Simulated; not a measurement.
## SnH5SeBr: geometry relaxation

- system: SnH5SeBr
- method: RKS PBE-D4/def2-SVP

The input holds or restrains some coordinates. It belongs to a series of runs on one base structure; here: pulled along the bonds that form and break, towards end A.

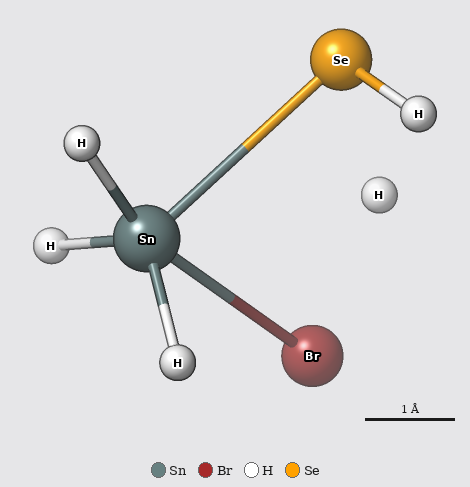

Fig. 1: The input geometry (ball-and-stick view, seen at a tilt). Sticks mark near contacts. Bond lengths as drawn: Br–Sn 3.03 Å, H–Se 1.44 Å, H–Sn 1.69 to 1.73 Å and Se–Sn 3.03 Å.

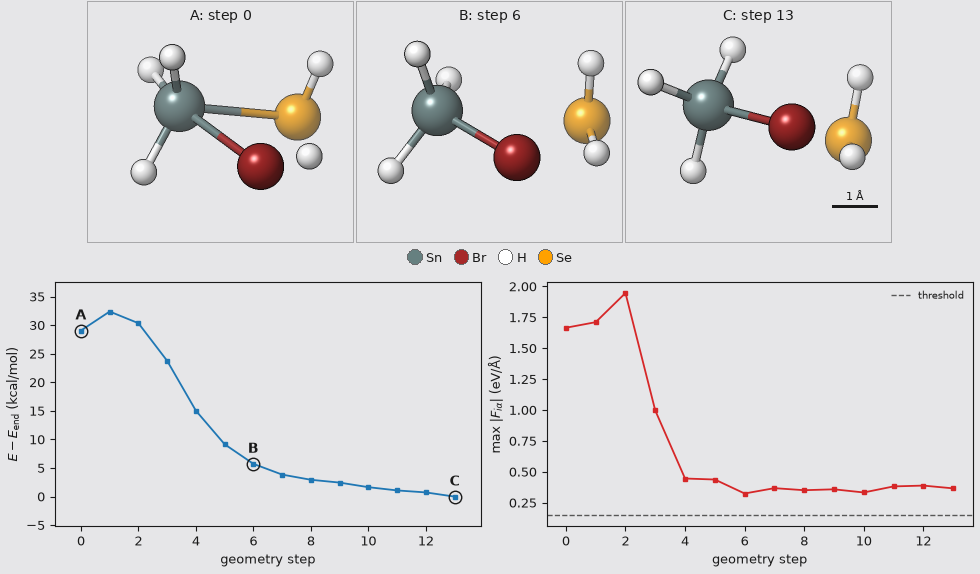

Fig. 2: Frames of the restrained relaxation (ball-and-stick view, seen at a tilt) above the curves, on which the letters mark them (the first geometry is step 0 here and step 1 in the log).

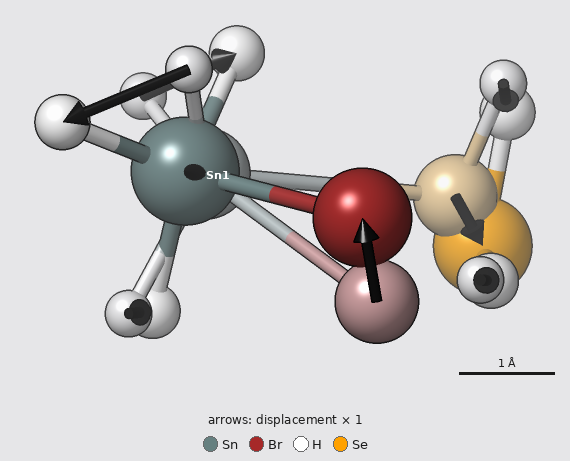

Fig. 3: Start (faint) and end (solid) with the displacements as black arrows, at true length (ball-and-stick view, seen at a tilt). The two geometries are laid on each other by the best rigid fit. Over 13 geometry steps the energy falls by 29.1 kcal/mol. Largest force component: 1.7 eV/Å at the start, 0.37 eV/Å at the end. The atom that moves furthest after the best rigid fit is H3 (1.47 Å). By element the largest moves are H 1.47 Å, Br 0.92 Å, Se 0.64 Å, Sn 0.52 Å. Among the contacts that change: Sn1–Se7 3.026 → 3.890 Å, H6–Se7 1.989 → 1.500 Å, Sn1–Br2 3.030 → 2.578 Å, Se7–H8 1.443 → 1.483 Å. New bonds form: H6–Se7 (1.99 → 1.50 Å). Among the angles that change: Br2–Sn1–H4 164.6° → 107.5°, Br2–Sn1–H5 82.4° → 106.5°, Br2–Sn1–H3 81.7° → 103.2°. (Atoms are counted from 1 in the order of the input.)

These pictures come from the run below.

Input file:
```yaml
crystal:
  periodic: [false, false, false]
  atoms:
    - { symbol: Sn, position_ang: [-0.6153, -0.5155, -0.805] }
    - { symbol: Br, position_ang: [2.3556, 0.0181, -0.5383] }
    - { symbol: H, position_ang: [-0.0931, -2.1212, -0.6107] }
    - { symbol: H, position_ang: [-2.3261, -0.5795, -0.5613] }
    - { symbol: H, position_ang: [-0.3936, 0.2688, -2.2903] }
    - { symbol: H, position_ang: [1.4995, 1.1682, 0.8409] }
    - { symbol: Se, position_ang: [-0.3559, 1.4112, 1.5145] }
    - { symbol: H, position_ang: [-0.071, 0.3498, 2.4502] }
basis:
  gaussian: { orbitals: def2-SVP }
hamiltonian:
  xc: pbe
  dispersion: d4
relax:
  f_tol: 0.15
  max_steps: 25
  restrain:
    - { distance: [0, 6], at: 3.89, k: 30.0 }
    - { distance: [5, 1], at: 2.81, k: 30.0 }
    - { distance: [0, 1], at: 2.59, k: 30.0 }
    - { distance: [5, 6], at: 1.51, k: 30.0 }
```

Launch command:
```bash
dft run input.yaml --threads 2 --pin off --max-ram 3072MiB --backend cpu --events-out ev --progress --plain --runs-dir out
```

Output:
```
The last accepted step is kept in [file] (removed where the run ends without a failure and the disk answers)
Engine: dft, aarch64-unknown-linux-gnu
Functional definition: PBE
  parameter kappa = 0.804
  parameter beta = 0.06672455060314922
  exchange = pbe_x(kappa = kappa, mu = beta*pi^2/3)
  correlation = pbe_c(beta = beta)
1272 factors; their error is unknown
mean field evaluation 1: about -141269.7179 eV, gradient 1.9e1 eV
mean field evaluation 2: about -141268.1038 eV, gradient 2.8e1 eV
mean field evaluation 4: about -141270.6817 eV, gradient 4.1e0 eV
mean field evaluation 8: about -141270.5930 eV, gradient 9.6e-2 eV
mean field evaluation 16: about -141270.5930 eV, gradient 3.1e-5 eV
mean field -141270.59301155 eV, -5191.5985365271 hartree, gradient 3.1e-5 eV, S^2 0.000000; 0 other end points of the search recorded, 0 dependent functions left out
the calculation of the forces begins
reference -141270.59305132 eV, -5191.5985379887 hartree; 48, 48 occupied and 67, 67 virtual orbitals, 1272 factors
relax step   1: F+E_penalty+E_count = -141270.80386048 eV  Δ(F+E_penalty+E_count) = +0.000e0 eV  max|allowed force component| = 1.666e0 eV/Å  E_restraint = 27.63046676 eV  max|allowed force component, restraints' pulls added| = 2.482e1 eV/Å  Δτ_max = 0.0000 Å  (26 SCF iters, accepted)
  distance Sn 0 - Se 6 = 3.0265 Å
  distance H 5 - Br 1 = 1.9894 Å
  distance Sn 0 - Br 1 = 3.0302 Å
  distance H 5 - Se 6 = 1.9888 Å
these checks for a lower state are left out or cut short: starts, cluster_reference, orbital_swaps, neighbouring_geometries, increment
1272 factors; their error is unknown
mean field -141270.45488595 eV, -5191.5934605050 hartree, gradient 2.4e-5 eV, S^2 0.000000; 0 other end points of the search recorded, 0 dependent functions left out
[... from here on the field's lines of each further geometry are left out, up to the last ...]
relax step   2: F+E_penalty+E_count = -141270.65966762 eV  Δ(F+E_penalty+E_count) = +1.442e-1 eV  max|allowed force component| = 1.711e0 eV/Å  E_restraint = 12.41216483 eV  max|allowed force component, restraints' pulls added| = 1.567e1 eV/Å  Δτ_max = 0.1950 Å  (33 SCF iters, accepted)
relax step   3: F+E_penalty+E_count = -141270.74824474 eV  Δ(F+E_penalty+E_count) = -8.858e-2 eV  max|allowed force component| = 1.947e0 eV/Å  E_restraint = 3.35361368 eV  max|allowed force component, restraints' pulls added| = 6.422e0 eV/Å  Δτ_max = 0.1949 Å  (34 SCF iters, accepted)
relax step   4: F+E_penalty+E_count = -141271.03390641 eV  Δ(F+E_penalty+E_count) = -2.857e-1 eV  max|allowed force component| = 9.968e-1 eV/Å  E_restraint = 0.07668016 eV  max|allowed force component, restraints' pulls added| = 1.621e0 eV/Å  Δτ_max = 0.1916 Å  (32 SCF iters, accepted)
relax step   5: F+E_penalty+E_count = -141271.41238535 eV  Δ(F+E_penalty+E_count) = -3.785e-1 eV  max|allowed force component| = 4.462e-1 eV/Å  E_restraint = 0.00525311 eV  max|allowed force component, restraints' pulls added| = 4.462e-1 eV/Å  Δτ_max = 0.1947 Å  (28 SCF iters, accepted)
relax step   6: F+E_penalty+E_count = -141271.66724671 eV  Δ(F+E_penalty+E_count) = -2.549e-1 eV  max|allowed force component| = 4.380e-1 eV/Å  E_restraint = 0.00276450 eV  max|allowed force component, restraints' pulls added| = 4.380e-1 eV/Å  Δτ_max = 0.1947 Å  (26 SCF iters, accepted)
relax step   7: F+E_penalty+E_count = -141271.81576929 eV  Δ(F+E_penalty+E_count) = -1.485e-1 eV  max|allowed force component| = 3.249e-1 eV/Å  E_restraint = 0.00325092 eV  max|allowed force component, restraints' pulls added| = 3.211e-1 eV/Å  Δτ_max = 0.1953 Å  (26 SCF iters, accepted)
relax step   8: F+E_penalty+E_count = -141271.89741129 eV  Δ(F+E_penalty+E_count) = -8.164e-2 eV  max|allowed force component| = 3.682e-1 eV/Å  E_restraint = 0.00491481 eV  max|allowed force component, restraints' pulls added| = 1.735e-1 eV/Å  Δτ_max = 0.2000 Å  (26 SCF iters, accepted)
relax step   9: F+E_penalty+E_count = -141271.93669998 eV  Δ(F+E_penalty+E_count) = -3.929e-2 eV  max|allowed force component| = 3.516e-1 eV/Å  E_restraint = 0.00586014 eV  max|allowed force component, restraints' pulls added| = 6.450e-2 eV/Å  Δτ_max = 0.1999 Å  (25 SCF iters, accepted)
relax step  10: F+E_penalty+E_count = -141271.95803566 eV  Δ(F+E_penalty+E_count) = -2.134e-2 eV  max|allowed force component| = 3.589e-1 eV/Å  E_restraint = 0.00998414 eV  max|allowed force component, restraints' pulls added| = 4.079e-1 eV/Å  Δτ_max = 0.1996 Å  (25 SCF iters, accepted)
relax step  11: F+E_penalty+E_count = -141271.99290185 eV  Δ(F+E_penalty+E_count) = -3.487e-2 eV  max|allowed force component| = 3.332e-1 eV/Å  E_restraint = 0.00497902 eV  max|allowed force component, restraints' pulls added| = 1.211e-1 eV/Å  Δτ_max = 0.2000 Å  (25 SCF iters, accepted)
relax step  12: F+E_penalty+E_count = -141272.01752562 eV  Δ(F+E_penalty+E_count) = -2.462e-2 eV  max|allowed force component| = 3.823e-1 eV/Å  E_restraint = 0.00300366 eV  max|allowed force component, restraints' pulls added| = 2.384e-1 eV/Å  Δτ_max = 0.1916 Å  (25 SCF iters, accepted)
relax step  13: F+E_penalty+E_count = -141272.03261504 eV  Δ(F+E_penalty+E_count) = -1.509e-2 eV  max|allowed force component| = 3.890e-1 eV/Å  E_restraint = 0.00272417 eV  max|allowed force component, restraints' pulls added| = 3.520e-1 eV/Å  Δτ_max = 0.1920 Å  (25 SCF iters, accepted)
the calculation of the forces begins
reference -141271.87165858 eV, -5191.6455259391 hartree; 48, 48 occupied and 67, 67 virtual orbitals, 1272 factors
relax step  14: F+E_penalty+E_count = -141272.06447026 eV  Δ(F+E_penalty+E_count) = -3.186e-2 eV  max|allowed force component| = 3.665e-1 eV/Å  E_restraint = 0.00347080 eV  max|allowed force component, restraints' pulls added| = 6.790e-2 eV/Å  Δτ_max = 0.1898 Å  (25 SCF iters, accepted)
  distance Sn 0 - Se 6 = 3.8904 Å
  distance H 5 - Br 1 = 2.8096 Å
  distance Sn 0 - Br 1 = 2.5782 Å
  distance H 5 - Se 6 = 1.5004 Å
1272 factors; their error is unknown
mean field -141271.87161825 eV, -5191.6455244567 hartree, gradient 7.9e-6 eV, S^2 0.000000; 1 other end points of the search recorded, 0 dependent functions left out
the calculation of the forces begins
reference -141271.87165858 eV, -5191.6455259391 hartree; 48, 48 occupied and 67, 67 virtual orbitals, 1272 factors
Total energy: -141272.06451060 eV, -5191.6526131200 hartree
Atom 0 at    -0.332277    -0.912668    -1.034752 Å, force     0.366501     0.014083     0.041443 eV/Å
Atom 1 at     2.114663    -0.707357    -0.248818 Å, force    -0.345040    -0.024343    -0.097858 eV/Å
Atom 2 at    -0.318901    -2.351314    -1.990174 Å, force    -0.002398    -0.009665    -0.015574 eV/Å
Atom 3 at    -1.310911    -1.080449     0.362893 Å, force    -0.020500    -0.027672     0.042678 eV/Å
Atom 4 at    -0.662086     0.486779    -1.976302 Å, force    -0.002489     0.010797     0.010979 eV/Å
Atom 5 at     1.080935     1.594124     0.987422 Å, force    -0.217386     0.051319     0.084758 eV/Å
Atom 6 at    -0.259453     2.056665     1.477832 Å, force     0.213141    -0.011772    -0.083741 eV/Å
Atom 7 at    -0.311870     0.914119     2.421899 Å, force     0.008170    -0.002747     0.017314 eV/Å
Dipole moment:    -0.394970    -0.130129    -0.087363 e Å
```

Trajectory as extended XYZ (Å, eV, eV/Å), 14 frames, from step=1 to step=14:
```
8
Properties=species:S:1:pos:R:3:forces:R:3 step=1 energy=-141270.80386
Sn   -0.6153   -0.5155   -0.8050    0.0365   0.4444   0.6218
Br    2.3556    0.0181   -0.5383   -0.4449   0.8309   1.0078
H    -0.0931   -2.1212   -0.6107    0.1579  -0.2623   0.0847
H    -2.3261   -0.5795   -0.5613   -0.2359   0.1108   0.1960
H    -0.3936    0.2688   -2.2903    0.0897   0.2046  -0.2827
H     1.4995    1.1682    0.8409   -0.8236  -0.6564  -0.5698
Se   -0.3559    1.4112    1.5145    1.0730   0.1083  -1.6661
H    -0.0710    0.3498    2.4502    0.1473  -0.7803   0.6084
8
Properties=species:S:1:pos:R:3:forces:R:3 step=2 energy=-141270.65967
Sn   -0.5468   -0.5954   -0.9116   -0.5794   1.0775   1.0679
Br    2.3206   -0.0720   -0.6347   -0.6488   0.3718   0.5553
H    -0.0894   -2.1297   -0.6102    0.3619  -1.3862   0.1030
H    -2.3227   -0.5787   -0.5609    0.6544   0.1806   0.1626
H    -0.3916    0.2722   -2.2977    0.0822   0.4593  -1.0720
H     1.3668    1.2519    0.9567   -1.6607  -0.0544   0.2884
Se   -0.2677    1.5073    1.6025    1.7114  -0.1197  -1.5234
H    -0.0690    0.3443    2.4558    0.0790  -0.5291   0.4181
8
Properties=species:S:1:pos:R:3:forces:R:3 step=3 energy=-141270.74824
Sn   -0.4767   -0.6661   -1.0122   -0.9483   1.2946   1.2017
Br    2.2550   -0.1659   -0.7333   -0.5902   0.1816   0.3573
H    -0.0817   -2.1653   -0.6090    0.3523  -1.9472   0.1177
H    -2.3002   -0.5745   -0.5582    1.1807   0.1820   0.0911
H    -0.3908    0.2821   -2.3251   -0.0025   0.5673  -1.4678
H     1.2506    1.3445    1.0828   -1.1155   0.1585   0.3971
Se   -0.1870    1.6043    1.6960    1.1186  -0.3764  -0.7985
H    -0.0690    0.3408    2.4591    0.0049  -0.0605   0.1014
8
Properties=species:S:1:pos:R:3:forces:R:3 step=4 energy=-141271.03391
Sn   -0.4425   -0.7308   -1.1083   -0.7004   0.6046   0.6728
Br    2.1130   -0.2415   -0.8024    0.0366   0.3213   0.4575
H    -0.0838   -2.2876   -0.6343   -0.0413  -0.9968  -0.3036
H    -2.1719   -0.5526   -0.5417    0.8656   0.2215   0.1924
H    -0.4077    0.2897   -2.4345   -0.1450  -0.0343  -0.9021
H     1.2058    1.4608    1.2284   -0.0176   0.0331  -0.0302
Se   -0.1368    1.7085    1.8269    0.0392  -0.4350  -0.0234
H    -0.0760    0.3535    2.4659   -0.0370   0.2856  -0.0635
8
Properties=species:S:1:pos:R:3:forces:R:3 step=5 energy=-141271.41239
Sn   -0.4352   -0.7315   -1.1199    0.0460   0.0556   0.0617
Br    2.0849   -0.2164   -0.7452   -0.1230   0.2566   0.3808
H    -0.1297   -2.3923   -0.7677   -0.1758  -0.1547  -0.4462
H    -2.0319   -0.4678   -0.4362    0.3916   0.2559   0.3049
H    -0.4495    0.1980   -2.5703   -0.1242  -0.3673  -0.2563
H     1.1997    1.5138    1.2739   -0.1520   0.0259   0.0399
Se   -0.1534    1.7266    1.8762    0.1480  -0.2029  -0.0735
H    -0.0849    0.3695    2.4892   -0.0107   0.1310  -0.0114
8
Properties=species:S:1:pos:R:3:forces:R:3 step=6 energy=-141271.66725
Sn   -0.4077   -0.7344   -1.1245    0.0214  -0.0817  -0.0941
Br    2.0823   -0.1870   -0.6849   -0.2549   0.1480   0.2572
H    -0.1866   -2.4394   -0.9253   -0.1233  -0.0009  -0.2917
H    -1.9160   -0.3698   -0.3143    0.4380   0.1596   0.1775
H    -0.4886    0.0689   -2.6517   -0.0706  -0.2568  -0.0856
H     1.1917    1.5621    1.3152   -0.2506   0.0224   0.0814
Se   -0.1856    1.7246    1.8869    0.2401  -0.0124  -0.0659
H    -0.0894    0.3750    2.4985   -0.0001   0.0218   0.0213
8
Properties=species:S:1:pos:R:3:forces:R:3 step=7 energy=-141271.81577
Sn   -0.3995   -0.7487   -1.1461    0.1699  -0.1028  -0.0918
Br    2.0645   -0.1705   -0.6309   -0.3249   0.0424   0.1164
H    -0.2348   -2.4659   -1.0417   -0.0885  -0.0009  -0.1765
H    -1.7799   -0.2869   -0.2014    0.3211   0.0763   0.0664
H    -0.5193   -0.0217   -2.7057   -0.0575  -0.1339  -0.0432
H     1.1835    1.6070    1.3520   -0.3203   0.0075   0.0928
Se   -0.2214    1.7123    1.8723    0.2947   0.1044   0.0249
H    -0.0932    0.3743    2.5015    0.0056   0.0070   0.0109
8
Properties=species:S:1:pos:R:3:forces:R:3 step=8 energy=-141271.89741
Sn   -0.3732   -0.7652   -1.1557    0.2179  -0.1945  -0.1186
Br    2.0722   -0.2248   -0.5396   -0.3682  -0.0238  -0.0116
H    -0.2974   -2.4919   -1.1920   -0.0251   0.0124  -0.0909
H    -1.6201   -0.2563   -0.0851    0.1735   0.0279   0.0418
H    -0.5595   -0.0336   -2.7053    0.0153  -0.0196  -0.0189
H     1.1248    1.6584    1.3164   -0.2998   0.0086   0.0797
Se   -0.2751    1.7153    1.8530    0.3023   0.1627   0.1239
H    -0.0715    0.3981    2.5082   -0.0160   0.0263  -0.0053
8
Properties=species:S:1:pos:R:3:forces:R:3 step=9 energy=-141271.93670
Sn   -0.3627   -0.7964   -1.1524    0.3056  -0.2031  -0.1147
Br    2.0731   -0.3209   -0.4538   -0.3516  -0.0597  -0.0742
H    -0.3427   -2.5124   -1.3635   -0.0024   0.0144  -0.0562
H    -1.4837   -0.3144    0.0491    0.0514  -0.0112   0.0113
H    -0.5616    0.0467   -2.6432    0.0093   0.0187   0.0156
H     1.0622    1.6912    1.2286   -0.2803  -0.0140   0.0853
Se   -0.3190    1.7422    1.8106    0.2777   0.2146   0.1604
H    -0.0656    0.4639    2.5246   -0.0097   0.0403  -0.0275
8
Properties=species:S:1:pos:R:3:forces:R:3 step=10 energy=-141271.95804
Sn   -0.3483   -0.8341   -1.1277    0.2927  -0.2557  -0.2106
Br    2.0846   -0.4320   -0.3668   -0.3589  -0.0805  -0.1201
H    -0.3763   -2.5279   -1.5596    0.0150   0.2290   0.0664
H    -1.3795   -0.4098    0.1778    0.0285  -0.0987  -0.0735
H    -0.5627    0.1539   -2.5383    0.0257  -0.0318   0.1459
H     1.0035    1.7109    1.1264   -0.2920  -0.0135   0.1084
Se   -0.3543    1.7919    1.7625    0.3097   0.1728   0.1346
H    -0.0670    0.5471    2.5257   -0.0209   0.0783  -0.0511
8
Properties=species:S:1:pos:R:3:forces:R:3 step=11 energy=-141271.99290
Sn   -0.3400   -0.8618   -1.1047    0.3118  -0.0555  -0.0448
Br    2.0940   -0.5198   -0.3243   -0.3332  -0.0757  -0.1121
H    -0.3703   -2.4962   -1.6828    0.0126   0.0766   0.0076
H    -1.3482   -0.5812    0.2559    0.0026  -0.1033  -0.0658
H    -0.5659    0.2805   -2.3836   -0.0010  -0.0412   0.0874
H     0.9934    1.6774    1.0468   -0.2615   0.0234   0.1009
Se   -0.3510    1.8603    1.6890    0.2961   0.1360   0.0456
H    -0.1120    0.6407    2.5035   -0.0273   0.0398  -0.0188
8
Properties=species:S:1:pos:R:3:forces:R:3 step=12 energy=-141272.01753
Sn   -0.3267   -0.8621   -1.0731    0.1778  -0.1266   0.0052
Br    2.1149   -0.5854   -0.2897   -0.3823  -0.0360  -0.0980
H    -0.3523   -2.4436   -1.7875    0.0368   0.0614   0.0302
H    -1.3793   -0.7664    0.2939    0.1288  -0.0387  -0.1291
H    -0.5924    0.3431   -2.2835    0.0207   0.0075   0.1325
H     1.0136    1.6531    1.0048   -0.3107   0.0599   0.1479
Se   -0.3213    1.9348    1.6417    0.3533   0.0044  -0.0485
H    -0.1565    0.7263    2.4934   -0.0244   0.0681  -0.0402
8
Properties=species:S:1:pos:R:3:forces:R:3 step=13 energy=-141272.03262
Sn   -0.3562   -0.8939   -1.0715    0.3175   0.0366   0.1652
Br    2.0838   -0.6461   -0.2750   -0.3059  -0.0333  -0.0748
H    -0.3018   -2.4381   -1.8665   -0.0781   0.1490  -0.0031
H    -1.3618   -0.8987    0.3423    0.1043  -0.0556  -0.2263
H    -0.6006    0.4586   -2.1304   -0.0410  -0.1846   0.1076
H     1.0491    1.6421    0.9844   -0.3664   0.0747   0.1467
Se   -0.3041    1.9810    1.5592    0.3890  -0.1065  -0.0358
H    -0.2083    0.7951    2.4575   -0.0193   0.1197  -0.0795
8
Properties=species:S:1:pos:R:3:forces:R:3 step=14 energy=-141272.06447
Sn   -0.3323   -0.9127   -1.0348    0.3665   0.0141   0.0414
Br    2.1147   -0.7074   -0.2488   -0.3450  -0.0243  -0.0979
H    -0.3189   -2.3513   -1.9902   -0.0024  -0.0097  -0.0156
H    -1.3109   -1.0804    0.3629   -0.0205  -0.0277   0.0427
H    -0.6621    0.4868   -1.9763   -0.0025   0.0108   0.0110
H     1.0809    1.5941    0.9874   -0.2174   0.0513   0.0848
Se   -0.2595    2.0567    1.4778    0.2131  -0.0118  -0.0837
H    -0.3119    0.9141    2.4219    0.0082  -0.0027   0.0173
```

Results in brief:

```json
{"quantity": "outcome", "value": "converged under the restraints of the input"}
{"quantity": "total energy", "value": "−141272.0645 eV"}
{"quantity": "mean-field energy", "value": "−141271.8717 eV"}
{"quantity": "largest force (length of the vector) at the end, held atoms and coordinates included", "value": "0.369 eV/Å"}
{"quantity": "hardware", "value": "2 threads of Arm Neoverse V1, 24 GiB of memory available, shared host"}
{"quantity": "wall time", "value": "34 s (CPU time 65 s)"}
{"quantity": "peak memory", "value": "0.17 GiB"}
```
